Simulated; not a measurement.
## Single-point calculation, with input and output: Se

- system: Se (2 atoms in the cell)
- method: DFT, PBE, all-electron LAPW, scalar-relativistic, no spin polarisation

It belongs to a series of runs on one base structure; here: z stretched by +1.5 % at fixed volume.

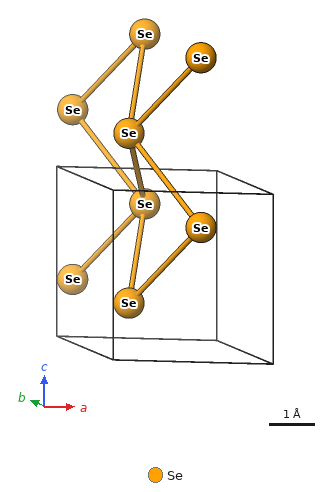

Fig. 1: The input geometry (ball-and-stick view of the cell of the calculation, repeated 1 × 2 × 2, seen slightly off an axis). Near neighbours in the crystal (not all of them lie inside the picture): Se has 6 Se at 2.86 Å.

Summary:

| quantity | value |
| --- | --- |
| outcome | converged |
| space group (tolerance 0.01 Å) | P6₃/mmc (194) |
| electrons in bands (core shells apart) | 48 |
| free energy | −132250.6043 eV |
| Fermi energy | 10.420 eV |
| pressure | −0.50 GPa |
| largest force (length of the vector) | under 0.001 eV/Å |
| hardware | 1 thread of Intel Xeon (Sapphire Rapids), 64 GiB of memory available, shared host |
| wall time | 33 s |
| peak memory | 0.67 GiB |

The input:
```yaml
crystal:
  lattice:
    - [3.65537077, 0.0, 0.0]
    - [-1.827685385, 3.1656439471, 0.0]
    - [0.0, 0.0, 3.8700001564]
  atoms:
    - { symbol: Se, position: [0.3333333333, 0.6666666667, 0.25] }
    - { symbol: Se, position: [0.6666666667, 0.3333333333, 0.75] }
kpoints:
  mp_grid: { grid: [19, 19, 10] }
scf:
  occupations: { method: fermi_dirac, width: 0.03 }
hamiltonian:
  xc: pbe
  pseudopotentials: { kind: all_electron, lapw: { basis_error: 0.0005 } }
output:
  forces: true
  stress: true
  eigenvalues: true
```

Command:
```bash
dft run input.yaml --threads 1 --pin off --max-ram 2048MiB --backend cpu --events-out ev --progress --plain --runs-dir out
```

Output:
```
LAPW: plane waves up to 7.409 Å⁻¹, error target 5.0e-4 eV per atom; small_component_spin mean_spin; Se in spheres of 1.432 Å, 24 of its electrons in bands, Dirac shells [] (how accurate: hamiltonian.pseudopotentials.lapw.basis_error, Limitations)
Engine: dft, x86_64-unknown-linux-gnu
Pseudopotentials: kind: all_electron
Pseudopotential: Se, LAPW, valence charge 24, lapw/all_electron/scalar/gaussian/Se, Koelling and Harmon's equation, gaussian nucleus
Functional definition: PBE
  parameter kappa = 0.804
  parameter beta = 0.06672455060314922
  exchange = pbe_x(kappa = kappa, mu = beta*pi^2/3)
  correlation = pbe_c(beta = beta)
Crystal: 2 atoms, lattice volume = 44.782 Å³
Basis set: ecut = 209.16701959323876 eV, 327 PW (Γ), exchange–correlation at level 2
Bands: 29, of which v1, the nominal top of the filled ones, is band 24 counted from 1 (23 counted from 0)
Symmetry: 24 space group operations
Space group: P63/mmc (ITA 194), of the structure as read, at distance tolerance 3.6e-5 Å
k-points: 240 of 3610
Non-local potential: Se, projectors of the file, none
Initial density: superposition of atomic densities (chi_scale 0.1, normalization cell)
Initial wavefunctions: plane waves of lowest kinetic energy (no species holds an atomic orbital)
Functional: x = pbe(κ = 0.804, μ = 0.2195149727645171), c = pbe(β = 0.06672455060314922)
iter 1 solved again at ethr=3.57e-5 eV; its pass at ethr=1.00e-1 eV (dr2=1.71e-2 eV) is discarded
SCF iter   1: F=—  HF=-132250.601652 eV  |F-HF|=—  |Δ(HF+E_count)|=         —  Δρ=8.31e-3  dr2=1.73e-2  ethr=3.57e-5  ⟨swp⟩=3.1  Hψ=45664  notcnv=0
preconditioner: auto → LDOS  [metal: Δε(μ)=0.021 eV  Ē_g=12.014 eV  σ=0.030 eV  W_gap=0.17  n_scr=20 (ndim 8)  ℏωp=19.2 eV  f_vac=0.054  D(μ)=0.86/eV (n_scr^D=2)  β→1.0]
iter 2 solved again at ethr=6.79e-7 eV; its pass at ethr=3.57e-5 eV (dr2=3.26e-4 eV) is discarded
SCF iter   2: F=—  HF=-132250.605287 eV  |F-HF|=—  |Δ(HF+E_count)|=   3.64e-3  Δρ=9.43e-4  dr2=3.27e-4  ethr=6.79e-7  ⟨swp⟩=2.0  Hψ=36085  notcnv=0
SCF iter   3: F=—  HF=-132250.605162 eV  |F-HF|=—  |Δ(HF+E_count)|=         —  Δρ=2.00e-4  dr2=7.94e-6  ethr=6.79e-7  ⟨swp⟩=3.0  Hψ=21396  notcnv=0
the basis was enlarged: its passes take 137.8 KiB over the memory plan, 1 of 1 planned eigensolver slots
SCF iter   4: F=—  HF=-132250.604412 eV  |F-HF|=—  |Δ(HF+E_count)|=   7.50e-4  Δρ=1.28e-4  dr2=5.48e-6  ethr=1.65e-8  ⟨swp⟩=3.0  Hψ=21799  notcnv=0
SCF iter   5: F=—  HF=-132250.604320 eV  |F-HF|=—  |Δ(HF+E_count)|=   9.17e-5  Δρ=2.57e-5  dr2=1.85e-7  ethr=1.14e-8  ⟨swp⟩=3.0  Hψ=21334  notcnv=0
SCF iter   6: F=—  HF=-132250.604314 eV  |F-HF|=—  |Δ(HF+E_count)|=   5.81e-6  Δρ=4.34e-6  dr2=5.72e-9  ethr=3.85e-10  ⟨swp⟩=3.0  Hψ=21736  notcnv=0
SCF iter   7: F=-132250.604314 eV  HF=-132250.604314 eV  |F-HF|=7.86e-10  |Δ(HF+E_count)|=   1.09e-7  Δρ=2.67e-7  dr2=2.31e-11  ethr=1.19e-11  ⟨swp⟩=3.0  Hψ=21408  notcnv=0
SCF 1 converged in 7 iterations: F = -132250.604314 eV  dr2 = 2.31e-11
```

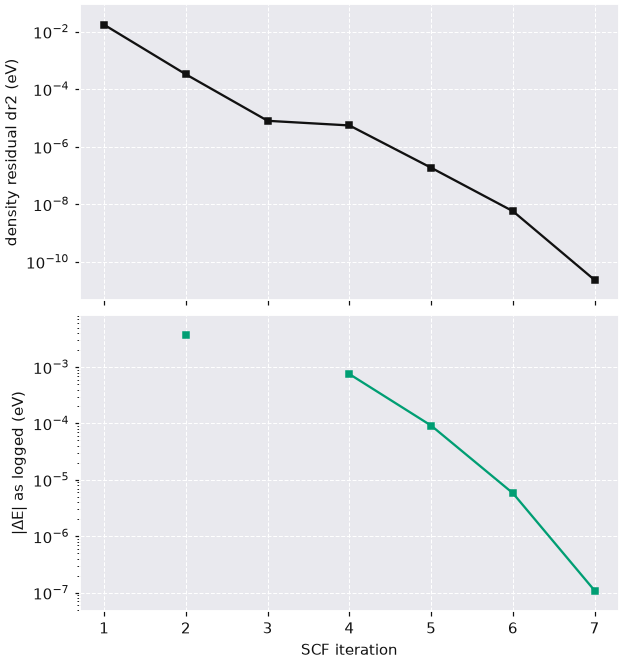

Fig. 2: Convergence of the self-consistent field: density residual dr2 and size of the energy change against the SCF iteration. The residual falls at every step.

```
SCF converged after 7 iterations
Free energy (F): -132250.604314 eV
Harris-Foulkes:  -132250.604314 eV  (|F-HF|=7.86e-10)
Internal energy: -132250.601718 eV  (E = F + TS)
E sigma→0 (E₀):  -132250.603016 eV
Entropy (-TS):   -0.002596 eV (-1.298 meV/atom)
Fermi energy:    10.419570 eV
--- Per-component energies (eV) ---
  E_band       = -3160.466371
  E_kinetic    = 135384.108460
  E_xc         = -4789.327962
  E_electrostatic = -262845.382217  (all electrons and nuclei)
  E_smearing   = -0.002596  (= −TS)
  E_closure    = 0.000000  (closes the sum)
  E_atoms      = -132244.344015  (free atoms, spherical and without spin; not in F)
  Σ components = -132250.604314   (vs F -132250.604314, Δ=0.00e0)
  Basis errors (estimates in eV, not in F): energy 2.0e-4 per atom: plane waves 1.8e-4 (9.8e-5 summed), levels above the bands 1.1e-122, relativity 4.1e-8, radial functions 1.5e-5, core shells 2.1e-10; eigenvalues (radial functions only) 9.2e-6; not estimated: angular momenta, meshes, grids; target (lapw.basis_error) 5.0e-4; muffin-tin radii Se 1.432 Å
--- Forces (eV/Å), atoms counted from 1 ---
  atom   1  Se     0.00000000     0.00000000     0.00000000
  atom   2  Se    -0.00000000     0.00000000     0.00000000
  max |Σ_I F_I| component: 6.94e-18 eV/Å
--- Stress (GPa, compression-positive) ---
        0.079574       0.000000      -0.000000
        0.000000       0.079574      -0.000000
       -0.000000      -0.000000      -1.664202
  P = ⅓ Tr σ = -0.5017 GPa (-5.017 kbar)
--- Band table (eV; the first three rows and the last of 240) ---
  k-point 0: bands = ["-198.3632", "-198.3632", "-137.8738", "-137.8735", "-137.8076", "-137.8076", "-137.8074", "-137.8074", "-38.0714", "-38.0617", "-38.0572", "-38.0572", "-38.0371", "-38.0371", "-38.0000", "-38.0000", "-37.9989", "-37.9989", "-5.4770", "0.1610", "5.6103", "8.2317", "8.2317", "11.2729", "11.2729", "13.7612", "14.7103", "17.6827", "20.4543"]
  k-point 1: bands = ["-198.3632", "-198.3632", "-137.8738", "-137.8735", "-137.8076", "-137.8076", "-137.8074", "-137.8074", "-38.0711", "-38.0619", "-38.0569", "-38.0569", "-38.0378", "-38.0378", "-37.9998", "-37.9998", "-37.9988", "-37.9988", "-5.3927", "-0.1309", "5.8843", "8.3053", "8.3053", "11.2249", "11.2249", "13.4134", "14.9918", "17.8521", "19.7262"]
  k-point 2: bands = ["-198.3632", "-198.3632", "-137.8738", "-137.8736", "-137.8075", "-137.8075", "-137.8074", "-137.8074", "-38.0703", "-38.0625", "-38.0558", "-38.0558", "-38.0397", "-38.0397", "-37.9993", "-37.9993", "-37.9985", "-37.9985", "-5.1411", "-0.8458", "6.5582", "8.5222", "8.5222", "11.0655", "11.0655", "12.5688", "15.8126", "18.2544", "18.8476"]
  k-point 239: bands = ["-198.3632", "-198.3632", "-137.8737", "-137.8737", "-137.8075", "-137.8075", "-137.8075", "-137.8075", "-38.0661", "-38.0661", "-38.0479", "-38.0479", "-38.0470", "-38.0470", "-37.9989", "-37.9989", "-37.9985", "-37.9985", "-2.2337", "-2.2337", "4.4592", "4.4592", "6.9826", "6.9826", "13.5768", "13.5768", "20.2846", "20.2846", "22.4138"]
```
